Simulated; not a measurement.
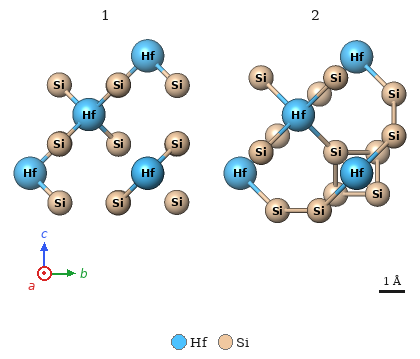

Two geometries of crystalline HfSi4 (a generated structure, set up in Fd-3m) (coarse preliminary run), drawn at one scale. One is the start of a relaxation, the other its converged end. A ball-and-stick model of the atoms within 4.2 Å of the atom that moves most (axes of the conventional cell (4 times the calculation's cell)), seen along the a axis. Lengths and directions refer to the drawn axes.

Method: DFT PBE, scalar-relativistic, plane waves, PAW. (plane-wave cutoff 420 eV; k-point mesh 4 × 4 × 4; occupations gaussian; smearing width 0.1 eV; no spin polarisation; cell and atoms relaxed; force threshold 0.04 eV/Å; at most 70 steps)

Question: Which of the two is the end point?

Answer: Structure 2 is the relaxed one. The largest moves relative to the cell, 0.55 Å, are those of Si atoms. Hf stays in place. Cell: a = b = c 9.502 → 9.418 Å (−0.9 %). Volume −2.6 %. Among the contacts that change: Si–Si 3.329 → 2.394 Å, Hf–Si 2.076 → 2.612 Å. New near contacts form: Si–Si (3.33 → 2.39 Å). The space group stays Fd-3m (No. 227). The energy falls by 2190 meV per atom in 5 accepted moves (6 points after the start). The largest force component goes from 5.6 to 0.0014 eV/Å. The pressure goes from 24.70 to −0.20 GPa. The SCF was repeated once at an unchanged geometry on a basis and grid sized afresh for the cell, which shifted the energy by 0.1 meV per atom at most.

Time and hardware: the PBE cell relaxation behind this (10 atoms in its input) took 1.8 min (wall time) on one thread of Intel Xeon at 2.5 GHz (Skylake/Cascade Lake), with a peak memory of 0.5 GiB. Command: `dft run input.yaml --threads 1 --pin off --max-ram 2560MiB --backend cpu --events-out ev --progress --plain --runs-dir out`. The host was shared, and the program was a development build.
